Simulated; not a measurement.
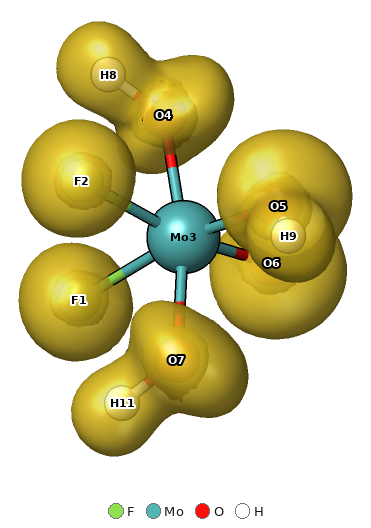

F2H4MoO4 (SMILES [OH][Mo]([OH])([OH])([OH])([F])[F]). Isosurface of the ELF at 0.75 (yellow), seen at an oblique angle. Only the valence region is drawn (cores and ρ < 0.01 e/Å³ removed).

Geometry: PBE0-D4/def2-SVP; core potentials replace the inner electrons of Mo.

All numbers below come from isolated molecule in a Gaussian basis; Kohn-Sham density functional theory, functional PBE0.

Input

```
crystal:
  periodic: [false, false, false]
  atoms:
    - {symbol: F, position_ang: [-0.434999, -2.365531, -0.827672]}
    - {symbol: F, position_ang: [0.900350, -1.158132, 0.985817]}
    - {symbol: Mo, position_ang: [-0.891318, -1.048223, 0.431472]}
    - {symbol: O, position_ang: [-1.060551, -2.328546, 1.813717]}
    - {symbol: O, position_ang: [-1.113077, 0.551996, 1.304820]}
    - {symbol: O, position_ang: [-2.681341, -1.374645, 0.181331]}
    - {symbol: O, position_ang: [-0.434541, 0.056044, -1.035769]}
    - {symbol: H, position_ang: [-0.229513, -2.636565, 2.202022]}
    - {symbol: H, position_ang: [-0.733689, 1.407409, 1.064502]}
    - {symbol: H, position_ang: [-3.176432, -2.162748, 0.440355]}
    - {symbol: H, position_ang: [-0.054484, -0.400981, -1.799258]}
basis:
  gaussian:
    orbitals: def2-SVPD
hamiltonian:
  xc: pbe0
output: {forces: true, orbitals: {seedname: orbitals}}
```

Launched as:

```sh
dft run input.yaml --threads 2 --pin off --max-ram 6090MiB --events-out events.jsonl --progress --plain --runs-dir runs
```

**What do the ELF domains correspond to?**

The surface consists of two regions wrapped around F (the valence shell of each) and four joined regions spread over several atoms (H, O), in which their bonds and any lone pairs are merged.

Values along some short contacts:
Mo–O (1.84 Å): the ELF peaks at about 0.85 in the valence shell of O, 0.5 Å from its nucleus, and drops to about 0.25 between the two atoms. Mo–F (1.88 Å): the ELF peaks at about 0.85 in the valence shell of F, 0.5 Å from its nucleus, and drops to about 0.25 between the two atoms.

Run time: the run behind this (11 atoms in its input) took 4.2 s on 2 threads of AMD EPYC 9R45 (Zen 5). The host was shared, so the time is rough. The program was a development build.
